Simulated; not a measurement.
# HfSi (model cell, started as rocksalt type): phonons and vibrational spectra, part 2 of 2

Wanted: phonon frequencies of HfSi (model cell, started as rocksalt type) and what follows from them.

DFT PBE, scalar-relativistic, plane waves, PAW.

So far. Step 3 (Relaxing to small forces for the phonons): The forces vanish by symmetry and the pressure is 0.000 GPa, within the tolerances set. The cell now holds 19.20 Å³/atom. The relaxed cell has a = 5.356 Å (conventional setting).

The structure was built from a prototype and need not be the compound's stable phase.

**4. Phonons on a q mesh**

Stability and thermal properties need the whole zone. Linear response on a 4×4×4 q mesh gives force constants as far as a supercell of that size would.

input.yaml reads:

```yaml
crystal:
  lattice:
    - [0.0, 2.677801135, 2.677801135]
    - [2.677801135, 0.0, 2.677801135]
    - [2.677801135, 2.677801135, 0.0]
  atoms:
    - { symbol: Hf, position: [0.0, 0.0, 0.0] }
    - { symbol: Si, position: [0.5, 0.5, 0.5] }
kpoints:
  mp_grid: { grid: [12, 12, 12] }
hamiltonian:
  xc: pbe
scf:
  occupations: { method: methfessel_paxton, width: 0.15 }
output:
  eigenvalues: true
phonons:
  method: dfpt
  qmesh: [4, 4, 4]
  temperatures: { t_max: 1000, t_step: 50 }
  qpath:
    path:
      - [[0.0, 0.0, 0.0], [0.5, 0.0, 0.5], [0.625, 0.25, 0.625]]
      - [[0.375, 0.375, 0.75], [0.0, 0.0, 0.0], [0.5, 0.5, 0.5], [0.5, 0.25, 0.75], [0.5, 0.0, 0.5]]
    npoints: 10
```

The run is started by

```console
> dft run input.yaml --threads 4 --pin off --max-ram 7168MiB --backend cpu --events-out ev --progress --plain --runs-dir out
```

Numbers of over 12 decimals in the logs are rounded to 6 here.

What it wrote:

```text
[...]
Crystal: 2 atoms, lattice volume = 38.403 Å³
Basis set: ecut = 420 eV, 749 PW (Γ), exchange–correlation on 54×54×54 points (8 copies of the dense FFT grid, shifted against one another)
Bands: 19, of which v1, the nominal top of the filled ones, is band 15 counted from 1 (14 counted from 0)
Symmetry: 48 space group operations
k-points: 72 of 1728
[...]
SCF iter   1: F=—  HF=-16358.293931 eV  |F-HF|=—  |Δ(HF+E_count)|=         —  Δρ=3.42e-3  dr2=6.35e-3  ethr=1.77e-3  ⟨swp⟩=4.8  Hψ=5695  notcnv=0
[...]
SCF iter   9: F=-16358.292825 eV  HF=-16358.292825 eV  |F-HF|=3.64e-12  |Δ(HF+E_count)|=  5.46e-12  S|Δr|=    0.00e0  Δρ=1.18e-8  dr2=2.57e-14  ethr=1.00e-12  ⟨swp⟩=5.4  Hψ=5713  notcnv=0
SCF 1 converged in 9 iterations: F = -16358.292825 eV  dr2 = 2.57e-14
[...]
SCF iter   1: F=—  HF=-16358.292825 eV  |F-HF|=—  |Δ(HF+E_count)|=         —  Δρ=1.37e-7  dr2=8.49e-12  ethr=6.60e-9  ⟨swp⟩=3.4  Hψ=10086  notcnv=0
eigensolver tolerance schedule: the retry pair's looser diagonalisation over-reported the residual by 233323.88 of it (diagonalisation noise at 0.99 of the residual, at the tolerance the schedule requests for it); recorded, not acted on — ethr = c·dr2/N_el stays at c = 1.0e-1
[...]
SCF iter   2: F=-16358.292825 eV  HF=-16358.292825 eV  |F-HF|=3.64e-12  |Δ(HF+E_count)|=   1.68e-9  S|Δr|=    0.00e0  Δρ=6.33e-8  dr2=1.73e-12  ethr=1.00e-12  ⟨swp⟩=6.3  Hψ=6103  notcnv=0
SCF 2 converged in 2 iterations: F = -16358.292825 eV  dr2 = 1.73e-12
phonons: the bands overlap, so this run is a metal and interpolates without the dipole-dipole term. If the crystal is really an insulator or semiconductor, its LO-TO splitting is missing
NSCF: frozen V_eff on 72 k-points
[...]
DFPT response loops at q = (0, 0, 0) (fractional): preconditioner auto → Kerker (q_TF=auto, 2.618 Å⁻¹) (partly filled bands, converged f_vac=0.000); β = 1.00, the filter's whole step (`scf.mixing.beta` (0.50) is not read by the response loops under this deck's `scf.mixing.preconditioner`; to damp them name `kerker` or `kerker_dos`, under which they read `scf.mixing.beta`, and type it under 1.00, their step now; both keys bind the ground state too); Broyden in place of MSR1
[...]
SCF converged after 9 iterations
[...]
Free energy (F): -16358.292825 eV
[...]
Internal energy: -16358.292690 eV  (E = F + TS)
E sigma→0 (E₀):  -16358.292792 eV
Entropy (-TS):   -0.000136 eV (-0.068 meV/atom)
Fermi energy:    15.020493 eV
[...]
--- Band table (eV; the first three rows and the last of 72) ---
  k-point 0: bands = [... 11 lower, 4.7322, 15.2093, 15.2093, 15.2093, 15.9357, 15.9357, 17.4301, 17.4301]
  k-point 1: bands = [... 11 lower, 4.8611, 14.8064, 15.1159, 15.1159, 15.6193, 15.6193, 17.3841, 18.1141]
  k-point 2: bands = [... 11 lower, 5.2396, 13.8311, 14.4656, 14.4656, 15.8351, 15.8351, 17.3160, 19.3516]
  k-point 71: bands = [... 11 lower, 7.8240, 12.1817, 12.1817, 12.3867, 17.3898, 17.6988, 17.6988, 19.0323]
--- Phonons (Γ-DFPT): 2 representative perturbations + reference (Σ response iterations 6) ---
  ASR residual: 3.069e-6 → 0.000e0 eV/Å²; symmetrization residual: 2.186e-6 eV/Å²
  ASR residual per site (eV/Å²): 1.90e-6 3.07e-6
  Γ frequencies (cm⁻¹): 0.00 0.00 0.00 334.89 334.89 334.89
--- Phonons (arbitrary-q DFPT): 8 irreducible q on the 4×4×4 mesh ---
  q = [0.0000, 0.0000, 0.0000] (star 1, of the zone-centre solve; hermiticity 4.37e-7, symmetrization 1.93e-12): -0.00 -0.00 0.00 334.89 334.89 334.89
  q = [0.0000, 0.0000, 0.2500] (star 8, 2 solved perturbations on 936 of 1728 k-point pairs; hermiticity 1.11e-7, symmetrization 8.35e-13): 79.74 79.74 102.79 324.35 324.35 343.30
[...]
q = [0.0000, 0.2500, 0.2500] (star 6, 4 solved perturbations in 1608 linear systems a pass and spin channel, the states on 510 of 1728 k-point pairs; hermiticity 3.22e-7, symmetrization 3.74e-13): 51.41 51.41 126.30 321.25 333.43 333.43
[...]
sum rule: each row above includes the acoustic sum rule's correction from the zone centre's row sums; it moved no ω² by more than (0.17 cm⁻¹)²
  mesh force constants: q→R imaginary residual 5.34e-18; ASR residual 3.069e-6 → 0.000e0 eV/Å²; symmetrization residual 7.105e-15 eV/Å²
  interpolated dispersion: 62 rows × 6 modes
  density of states and harmonic sums: on the 20×20×20 q-mesh, interpolated from the force constants of a 4×4×4 supercell (no non-analytic term)
  largest difference from the sums on the solved wave vectors: F 1.26e-2 eV, S 1.66e-5 and C_V 4.01e-6 eV/K
  zero-point energy: 0.080735 eV/cell   skipped modes (ω ≤ 0): 3   left out of the sums: 6.25e-5 of the cell's modes: C_V's classical limit lies that fraction below 3 k_B per atom; for a crystal, a wire or a layer, F and S can be off by more, and a phonons.interpolated_qmesh denser along its periods is the remedy for the sampling
```

Wall time 6.1 min (4 threads of Arm Neoverse V1, shared host); peak memory 3.1 GiB; 24 min of CPU time.

This step gave:

```
sum-rule residual before enforcement                       : 3.07e-6 eV/Å²
lowest frequency on the path                               : 0 cm⁻¹
point group                                                : m-3m
highest frequency on the path or at a solved wavevector    : 353.5 cm⁻¹
mean frequency                                             : 217.1 cm⁻¹
Debye temperature (second moment)                          : 459 K
logarithmic mean frequency                                 : 179.6 cm⁻¹
highest optical mode at the zone centre (no LO-TO term)    : 334.9 cm⁻¹
lowest optical zone-centre mode                            : 334.9 cm⁻¹
lowest mode on the q mesh (acoustic modes at Γ apart)      : 51.41 cm⁻¹
zero-point energy per atom                                 : 40.37 meV
heat capacity at 300 K                                     : 22.34 J/(mol atoms K)
vibrational entropy at 300 K                               : 30.04 J/(mol atoms K)
edges of the widest gap between branches, on path and mesh : 155.6, 316.5 cm⁻¹
```

Frequencies (cm⁻¹) solved at each irreducible wavevector; negative means imaginary. Frequencies by wavevector, by row:

| q in reciprocal lattice units | star | mode 1 | mode 2 | mode 3 | mode 4 | mode 5 | mode 6 |
| --- | --- | --- | --- | --- | --- | --- | --- |
| 0 0 0 | 1 | 0 | 0 | 0 | 334.9 | 334.9 | 334.9 |
| 0 0 0.25 | 8 | 79.7 | 79.7 | 102.8 | 324.4 | 324.4 | 343.3 |
| 0 0 -0.5 | 4 | 119 | 119 | 155.6 | 319.4 | 319.4 | 353.5 |
| 0 0.25 0.25 | 6 | 51.4 | 51.4 | 126.3 | 321.2 | 333.4 | 333.4 |
| 0 0.25 -0.5 | 24 | 103 | 106.7 | 120.3 | 324.7 | 331 | 345.4 |
| 0 0.25 -0.25 | 12 | 67.2 | 119.5 | 141.2 | 321.8 | 340.4 | 345.4 |
| 0 -0.5 -0.5 | 3 | 70.9 | 70.9 | 76.7 | 316.5 | 329.8 | 329.8 |
| 0.25 -0.5 -0.25 | 6 | 80.1 | 80.1 | 132 | 336.8 | 336.8 | 338.2 |

Interpolated from a 4×4×4 q mesh. Phonon branches along the path, in cm⁻¹:

| point | branch 1 | branch 2 | branch 3 | branch 4 | branch 5 | branch 6 |
| --- | --- | --- | --- | --- | --- | --- |
| Γ | 0 | 0 | 0 | 335 | 335 | 335 |
| X | 71 | 71 | 77 | 316 | 330 | 330 |
| U | 82 | 106 | 114 | 324 | 336 | 344 |
| jump to K | 82 | 106 | 114 | 324 | 336 | 344 |
| Γ | 0 | 0 | 0 | 335 | 335 | 335 |
| L | 119 | 119 | 156 | 319 | 319 | 354 |
| W | 80 | 80 | 132 | 337 | 337 | 338 |
| X | 71 | 71 | 77 | 316 | 330 | 330 |

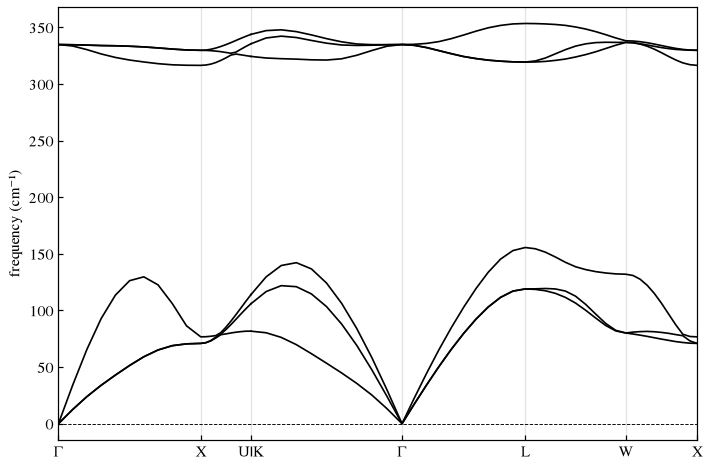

Phonon branches along the path.

The phonon density of states has structure finer than the step of the table below, so its rows give means over 20 cm⁻¹, whole bins alone (the curve runs from 2.5 to 352 cm⁻¹). Peaks (cm⁻¹: height): 117.5: 0.0534, 322.5: 0.144, 332.5: 0.120.

Tetrahedra on a 20×20×20 mesh, mean over bins of 5 cm-1. Interpolated from a 4×4×4 q mesh. Table of phonon density of states by wavenumber; means over each step:

| wavenumber (cm⁻¹) | phonon density of states (1/cm⁻¹/cell) |
| --- | --- |
| 20 | 8.6e-4 |
| 40 | 0.00437 |
| 60 | 0.0130 |
| 80 | 0.0350 |
| 100 | 0.0348 |
| 120 | 0.0386 |
| 140 | 0.0224 |
| 160 | 9.7e-4 |
| 180 | 0 |
| 200 | 0 |
| 220 | 0 |
| 240 | 0 |
| 260 | 0 |
| 280 | 0 |
| 300 | 0 |
| 320 | 0.0633 |
| 340 | 0.0781 |

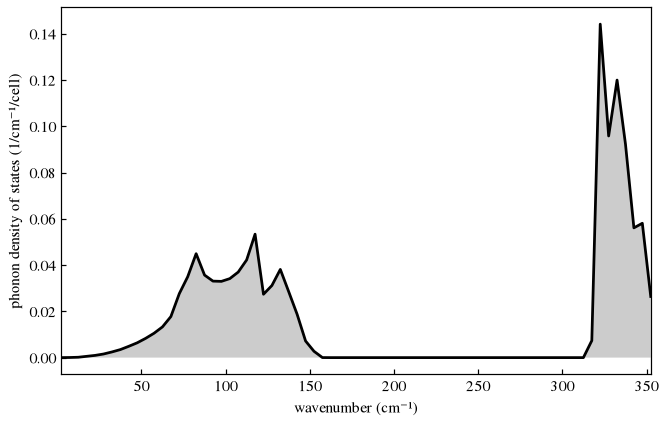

Phonon density of states, plotted against wavenumber.

The partial phonon density of states has structure finer than the step of the table below, so its rows give means over 20 cm⁻¹, whole bins alone (the curve runs from -10 to 374 cm⁻¹). Peaks (cm⁻¹: height): Hf 81.8: 0.0382, 118.0: 0.0483, 132.5: 0.0363, 332.9: 0.00867; Si 323.2: 0.116.

Phonopy on the run's constants, 19x19x19 mesh, Gaussian sigma 2.7 cm-1. Interpolated from a 4×4×4 q mesh. Table of partial phonon density of states by wavenumber; means over each step; values in 1/cm⁻¹/cell:

| wavenumber (cm⁻¹) | Hf | Si |
| --- | --- | --- |
| 0 | 3.1e-5 | 5.0e-6 |
| 20 | 8.3e-4 | 1.2e-4 |
| 40 | 0.00393 | 5.1e-4 |
| 60 | 0.0118 | 0.00132 |
| 80 | 0.0319 | 0.00294 |
| 100 | 0.0321 | 0.00187 |
| 120 | 0.0380 | 8.0e-4 |
| 140 | 0.0225 | 2.6e-4 |
| 160 | 1.0e-3 | 7.1e-6 |
| 180 | 0 | 0 |
| 200 | 0 | 0 |
| 220 | 0 | 0 |
| 240 | 0 | 0 |
| 260 | 0 | 0 |
| 280 | 0 | 0 |
| 300 | 3.0e-7 | 6.9e-6 |
| 320 | 0.00260 | 0.0607 |
| 340 | 0.00504 | 0.0736 |
| 360 | 2.0e-4 | 0.00787 |

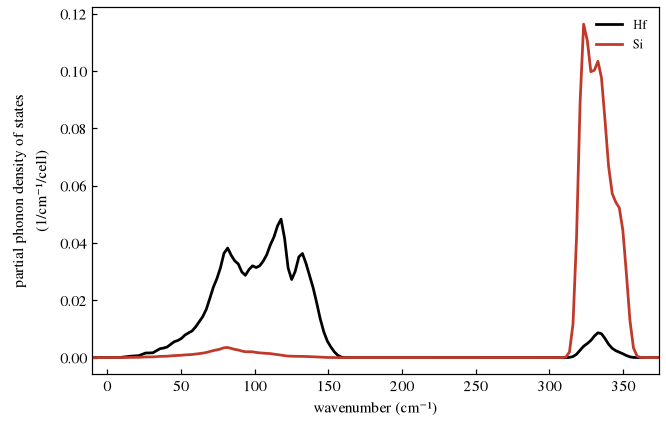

Partial phonon density of states, plotted against wavenumber.

Second derivatives of the energy by pair, one row for each kind of neighbour of each atom listed. Each entry sums the pair over the periodic images of the supercell that the q mesh stands for, and in a polar crystal it holds the long-range dipole part too. Force constants by pair, by row:

| atom | neighbour | distance (Å) | third of the trace (eV/Å²) | along the pair's line (eV/Å²) |
| --- | --- | --- | --- | --- |
| Hf1 | itself | 0 | 10.71 | – |
| Hf1 | Si | 2.678 | -1.616 | -4.15 |
| Hf1 | Hf | 3.787 | -0.0885 | -0.5639 |
| Hf1 | Si | 4.638 | -0.0656 | -0.2363 |
| Hf1 | Hf | 5.356 | -0.1569 | -0.3601 |
| Hf1 | Si | 5.988 | 0.0308 | 0.0911 |
| Hf1 | Hf | 6.559 | 0.0316 | 0.0976 |
| Si2 | itself | 0 | 10.91 | – |
| Si2 | Hf | 2.678 | -1.616 | -4.15 |
| Si2 | Si | 3.787 | -0.0526 | -0.2345 |
| Si2 | Hf | 4.638 | -0.0656 | -0.2363 |
| Si2 | Si | 5.356 | -0.116 | -0.229 |
| Si2 | Hf | 5.988 | 0.0308 | 0.0911 |
| Si2 | Si | 6.559 | 0.0231 | 0.0253 |

Harmonic thermodynamic functions per atom, from the density of states. Interpolated from a 4×4×4 q mesh. Thermodynamic functions, by row:

| T (K) | F_vib (meV/atom) | S (J/mol-atom/K) | C_V (J/mol-atom/K) |
| --- | --- | --- | --- |
| 0 | 40.37 | 0 | 0 |
| 50 | 39.84 | 3.404 | 6.614 |
| 100 | 36.35 | 10.03 | 12.83 |
| 200 | 19.78 | 21.45 | 19.8 |
| 300 | -7.11 | 30.04 | 22.34 |
| 400 | -41.8 | 36.63 | 23.41 |
| 500 | -82.59 | 41.91 | 23.93 |
| 600 | -128.4 | 46.31 | 24.23 |
| 700 | -178.4 | 50.06 | 24.42 |
| 800 | -232 | 53.33 | 24.54 |
| 900 | -288.8 | 56.22 | 24.62 |
| 1000 | -348.4 | 58.82 | 24.68 |

Harmonic mean-square displacement, third of the trace. Interpolated from a 4×4×4 q mesh. Mean square displacements, by row:

| T (K) | Hf1 U_eq (Å²) | Si2 U_eq (Å²) |
| --- | --- | --- |
| 0 | 9.80e-4 | 0.00213 |
| 100 | 0.00192 | 0.00273 |
| 300 | 0.00518 | 0.00537 |
| 600 | 0.01025 | 0.01006 |

Symmetry leaves 8 wavevectors to solve. The lowest mode among them, the acoustic zeros apart, lies at q = (0, 0.25, 0.25) and is real, 51.4 cm⁻¹.

**5. Isotope substitution, element Hf, natural mass 178.486 amu**

An isotope changes the mass and not the force constants, so no new electronic calculation is needed; the shifts show which modes move this element.

The same force constants with the mass of Hf changed from 178.486 to 173.940 u (phonopy, no LO-TO term). Both lists are sorted by frequency; levels can cross, so a row need not hold one and the same mode. Modes under 3 cm⁻¹ are left out. Isotope shifts, by row:

| q | rank | natural mass (cm⁻¹) | changed mass (cm⁻¹) |
| --- | --- | --- | --- |
| 0 0 0 | 4 | 334.9 | 335.5 |
| 0 0 0 | 5 | 334.9 | 335.5 |
| 0 0 0 | 6 | 334.9 | 335.5 |
| 0 0 0.25 | 1 | 79.74 | 80.7 |
| 0 0 0.25 | 2 | 79.74 | 80.7 |
| 0 0 0.25 | 3 | 102.8 | 104 |
| 0 0 0.25 | 4 | 324.4 | 324.7 |
| 0 0 0.25 | 5 | 324.4 | 324.7 |
| 0 0 0.25 | 6 | 343.3 | 343.6 |
| 0 0 -0.5 | 1 | 119 | 120.5 |
| 0 0 -0.5 | 2 | 119 | 120.5 |
| 0 0 -0.5 | 3 | 155.6 | 157.6 |
| 0 0 -0.5 | 4 | 319.4 | 319.4 |
| 0 0 -0.5 | 5 | 319.4 | 319.4 |
| 0 0 -0.5 | 6 | 353.5 | 353.5 |
| 0 0.25 0.25 | 1 | 51.41 | 52.01 |
| 0 0.25 0.25 | 2 | 51.41 | 52.01 |
| 0 0.25 0.25 | 3 | 126.3 | 127.9 |
| 0 0.25 0.25 | 4 | 321.2 | 321.3 |
| 0 0.25 0.25 | 5 | 333.4 | 333.9 |
| 0 0.25 0.25 | 6 | 333.4 | 333.9 |

A mode of this element alone would shift by +1.30 %. The highest zone-centre frequency without the field goes from 334.9 to 335.5 cm⁻¹ (+0.2 %). The product of the frequency ratios over all optical modes at Γ is 1.005; the product rule, (m/m′)^(3k/2) (M′/M)^(3/2) with k = 1 such atoms and M the mass of the cell, gives 1.005.

**6. Another isotope, element Si, natural mass 28.085 amu**

The same for Si, from 28.09 to 29.97 u.

A mode of this element alone would shift by -3.20 %. The highest zone-centre frequency without the field goes from 334.9 to 325.6 cm⁻¹ (-2.8 %). The product of the frequency ratios over all optical modes at Γ is 0.919; the product rule, (m/m′)^(3k/2) (M′/M)^(3/2) with k = 1 such atoms and M the mass of the cell, gives 0.919.

**7. Summary of results**

- space group after relaxation (within 0.01 Å): Fm-3m
- volume per atom: 19.2 Å³
- electronic character: no gap on this mesh
- highest optical mode at the zone centre (no LO-TO term): 335 cm⁻¹
- lowest optical zone-centre mode: 335 cm⁻¹
- lowest mode on the q mesh (acoustic modes at Γ apart): 51.4 cm⁻¹
- highest frequency on the path or at a solved wavevector: 354 cm⁻¹
- zero-point energy per atom: 40.4 meV
- heat capacity at 300 K: 22.3 J/(mol atoms K)
- vibrational entropy at 300 K: 30.0 J/(mol atoms K)
- Debye temperature (second moment): 459 K
- imaginary modes on the 4×4×4 q mesh: none

**Reading.** The structure is a minimum as far as tested: no mode is imaginary at the 8 irreducible wavevectors of the 4×4×4 mesh, and the softest away from the acoustic zeros lies at 51 cm⁻¹. The optical modes at Γ form one degenerate level at 335 cm⁻¹. On the path and the mesh, the widest gap between branches runs from 156 to 316 cm⁻¹. With no gap, or one that is small against the smearing, the frequencies hang on the k mesh and the smearing, most of all near Kohn anomalies. Spin-orbit coupling is left out, which can matter for the heavy elements here. The starting cell was built on a prototype and not taken from a measurement, so the phase need not exist. These are harmonic frequencies at zero temperature: anharmonic shifts, linewidths and thermal expansion are left out.

[Logs are printed without paths, hosts, clocks, repeated set-up lines and the standing remarks that a program may print on its own settings, such as how far it seeks lower states.]

[Hosts, paths, dates, database ids (printed as entryN), source tags and the programs' standing remarks are cut or masked in the printed files.]
